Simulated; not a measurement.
# Bands of 1T-SnSe₂ 3 layers along high-symmetry lines

1T-SnSe₂ 3 layers; a = 3.823 Å in the plane. The bands below were taken from a PBE calculation by the program (a plane-wave cutoff of 420 eV and 12 × 12 × 1 k-points). Zero is the top of the valence band.

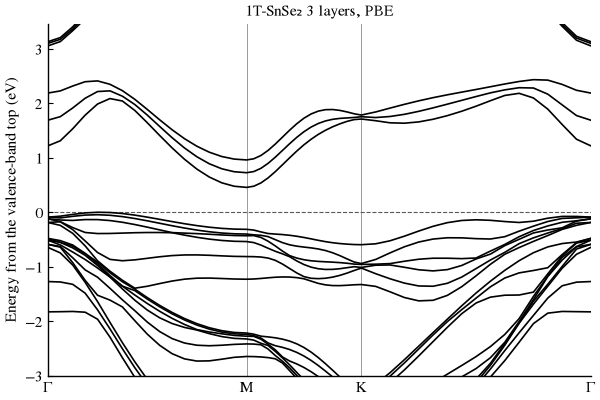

## Questions

1. Where on the path is the highest filled state?
2. Where is the bottom of the conduction band?
3. Is the gap on this path direct, and how large is it?

## Answers

1. Between Γ and M (about 25 % of the way from Γ).
2. At M.
3. Indirect, 0.46 eV; the smallest vertical gap is 0.77 eV.

Spin–orbit coupling is left out.

Run time: 60 s on 4 threads of Arm Neoverse V1, shared host (SCF, bands and DOS, PBE-D3(BJ), SnSe2, 9 atoms, k-mesh 12×12×1, cutoff 420 eV).
